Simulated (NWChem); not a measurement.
Run report: GeSiH$_{4}$Cl$_{2}$O, energy and gradient calculation (part 1 of 2)

- system: GeSiH$_{4}$Cl$_{2}$O, SMILES Cl[SiH2][O][GeH2][Cl]
- method: B3LYP/6-31G*, RKS (NWChem 7.3.0)

The geometry comes from this level: PBE0-D4/def2-TZVP.

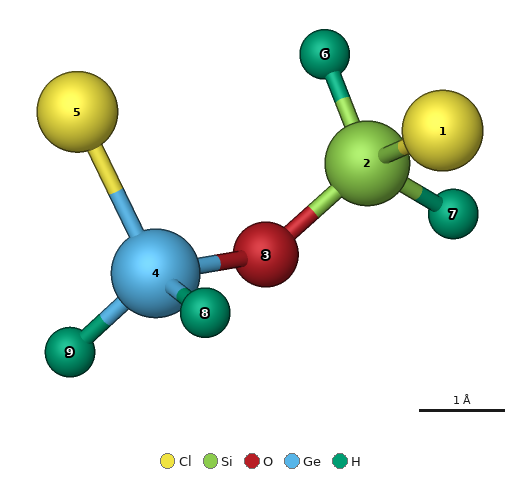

Fig. 1: The input geometry (ball-and-stick view, seen at a tilt; atoms are numbered from 1 in the order of the input). Sticks mark near contacts.

The input
```
start geom
memory 2200 mb
geometry units angstroms noautosym nocenter noautoz
  Cl    -0.974300    -2.278600     0.548600
  Si    -0.675500    -0.968400    -1.008500
  O     -0.445300     0.535400    -0.435200
  Ge     0.483400     1.233600     0.895200
  Cl     2.443100     0.361200     0.843800
  H      0.505200    -1.449900    -1.755900
  H     -1.897500    -0.958900    -1.837600
  H     -0.169400     0.857600     2.225600
  H      0.604500     2.725700     0.593100
end
basis "ao basis" spherical bse
  * library 6-31G*
end
dft
  xc b3lyp
  grid fine
  convergence energy 1e-08
  maxiter 100
  mulliken
  noprint "final vectors analysis"
end
task dft gradient
```

Run as:
```bash
nwchem geom.nw > geom.out
```

Log
```
Northwest Computational Chemistry Package (NWChem) 7.3.0
             --------------------------------------------------------

           Job information
           ---------------

    nwchem branch   = 7.3.0
    use scalapack   = T
    input           = geom.nw
    prefix          = geom.
    data base       = ./geom.db
    status          = startup
    nproc           =        1

           Memory information
           ------------------

    heap     =     72089598 doubles =      550.0 Mbytes
    stack    =     72089595 doubles =      550.0 Mbytes
    global   =    144179200 doubles =     1100.0 Mbytes (distinct from heap & stack)
    total    =    288358393 doubles =     2200.0 Mbytes
    verify   = yes
    hardfail = no

           Directory information
           ---------------------

  0 permanent = .
  0 scratch   = .

                                NWChem Input Module
                                -------------------

 Scaling coordinates for geometry "geometry" by  1.889725989
 (inverse scale =  0.529177249)

                             Geometry "geometry" -> ""
                             -------------------------

 Output coordinates in angstroms (scale by  1.889725989 to convert to a.u.)

  No.       Tag          Charge          X              Y              Z
 ---- ---------------- ---------- -------------- -------------- --------------
    1 Cl                  17.0000    -0.97430000    -2.27860000     0.54860000
    2 Si                  14.0000    -0.67550000    -0.96840000    -1.00850000
    3 O                    8.0000    -0.44530000     0.53540000    -0.43520000
    4 Ge                  32.0000     0.48340000     1.23360000     0.89520000
    5 Cl                  17.0000     2.44310000     0.36120000     0.84380000
    6 H                    1.0000     0.50520000    -1.44990000    -1.75590000
    7 H                    1.0000    -1.89750000    -0.95890000    -1.83760000
    8 H                    1.0000    -0.16940000     0.85760000     2.22560000
    9 H                    1.0000     0.60450000     2.72570000     0.59310000

      Atomic Mass
      -----------

      Cl                34.968850
      Si                27.976930
      O                 15.994910
      Ge                73.921900
      H                  1.007825

 Effective nuclear repulsion energy (a.u.)     646.4087761859

            Nuclear Dipole moment (a.u.)
            ----------------------------
        X                 Y               Z
 ---------------- ---------------- ----------------
    50.0055511646    -2.3064105691    64.1407015592

            XYZ format geometry
            -------------------
     9
 geometry
 Cl                   -0.97430000    -2.27860000     0.54860000
 Si                   -0.67550000    -0.96840000    -1.00850000
 O                    -0.44530000     0.53540000    -0.43520000
 Ge                    0.48340000     1.23360000     0.89520000
 Cl                    2.44310000     0.36120000     0.84380000
 H                     0.50520000    -1.44990000    -1.75590000
 H                    -1.89750000    -0.95890000    -1.83760000
 H                    -0.16940000     0.85760000     2.22560000
 H                     0.60450000     2.72570000     0.59310000

 ==============================================================================
                                internuclear distances
 ------------------------------------------------------------------------------
       center one      |      center two      | atomic units |  angstroms
 ------------------------------------------------------------------------------
    2 Si               |   1 Cl               |     3.88681  |     2.05681
    3 O                |   2 Si               |     3.07223  |     1.62576
    4 Ge               |   3 O                |     3.33788  |     1.76633
    5 Cl               |   4 Ge               |     4.05484  |     2.14573
    6 H                |   2 Si               |     2.79303  |     1.47801
    7 H                |   2 Si               |     2.79065  |     1.47675
    8 H                |   4 Ge               |     2.88917  |     1.52888
    9 H                |   4 Ge               |     2.88596  |     1.52718
 ------------------------------------------------------------------------------
                         number of included internuclear distances:          8
 ==============================================================================

 ==============================================================================
                                 internuclear angles
 ------------------------------------------------------------------------------
        center 1       |       center 2       |       center 3       |  degrees
 ------------------------------------------------------------------------------
    1 Cl               |   2 Si               |   3 O                |   110.05
    1 Cl               |   2 Si               |   6 H                |   106.94
    1 Cl               |   2 Si               |   7 H                |   107.99
    3 O                |   2 Si               |   6 H                |   111.50
    3 O                |   2 Si               |   7 H                |   108.01
    6 H                |   2 Si               |   7 H                |   112.29
    2 Si               |   3 O                |   4 Ge               |   134.88
    3 O                |   4 Ge               |   5 Cl               |   107.54
    3 O                |   4 Ge               |   8 H                |   109.49
    3 O                |   4 Ge               |   9 H                |   106.19
    5 Cl               |   4 Ge               |   8 H                |   108.11
    5 Cl               |   4 Ge               |   9 H                |   108.67
    8 H                |   4 Ge               |   9 H                |   116.50
 ------------------------------------------------------------------------------
                            number of included internuclear angles:         13
 ==============================================================================

 Summary of "ao basis" -> "" (spherical)
 ------------------------------------------------------------------------------
       Tag                 Description            Shells   Functions and Types
 ---------------- ------------------------------  ------  ---------------------
 *                           6-31G*                   on all atoms

                                 NWChem DFT Module
                                 -----------------

                      Basis "ao basis" -> "ao basis" (spherical)
                      -----
  [basis functions not shown]

 Summary of "ao basis" -> "ao basis" (spherical)
 ------------------------------------------------------------------------------
       Tag                 Description            Shells   Functions and Types
 ---------------- ------------------------------  ------  ---------------------
 Cl                          6-31G*                  8       18   4s3p1d
 Si                          6-31G*                  8       18   4s3p1d
 O                           6-31G*                  6       14   3s2p1d
 Ge                          6-31G*                 12       32   5s4p3d
 H                           6-31G*                  2        2   2s

 Summary of "ao basis" -> "ao basis" (spherical)
 ------------------------------------------------------------------------------
       Tag                 Description            Shells   Functions and Types
 ---------------- ------------------------------  ------  ---------------------
 Cl                          6-31G*                  8       18   4s3p1d
 Si                          6-31G*                  8       18   4s3p1d
 O                           6-31G*                  6       14   3s2p1d
 Ge                          6-31G*                 12       32   5s4p3d
 H                           6-31G*                  2        2   2s

  Caching 1-el integrals
  itol2e modified to match energy
  convergence criterion.
  tol_rho modified to match energy
  convergence criterion.

            General Information
            -------------------
          SCF calculation type: DFT
          Wavefunction type:  closed shell.
          No. of atoms     :     9
          No. of electrons :    92
           Alpha electrons :    46
            Beta electrons :    46
          Charge           :     0
          Spin multiplicity:     1
          Use of symmetry is: off; symmetry adaption is: off
          Maximum number of iterations: 100
          AO basis - number of functions:   108
                     number of shells:    50
          Convergence on energy requested:  1.00D-08
          Convergence on density requested:  1.00D-05
          Convergence on gradient requested:  5.00D-04

              XC Information
              --------------
                         B3LYP Method XC Potential
                     Hartree-Fock (Exact) Exchange  0.200
                        Slater Exchange Functional  0.800 local
                    Becke 1988 Exchange Functional  0.720 non-local
              Lee-Yang-Parr Correlation Functional  0.810
                  VWN I RPA Correlation Functional  0.190 local
```

Run time: the NWChem run behind this (9 atoms in its input) needed 50 s (wall time) on one thread of Intel Xeon 6975P-C (Granite Rapids). The host was shared with other jobs.
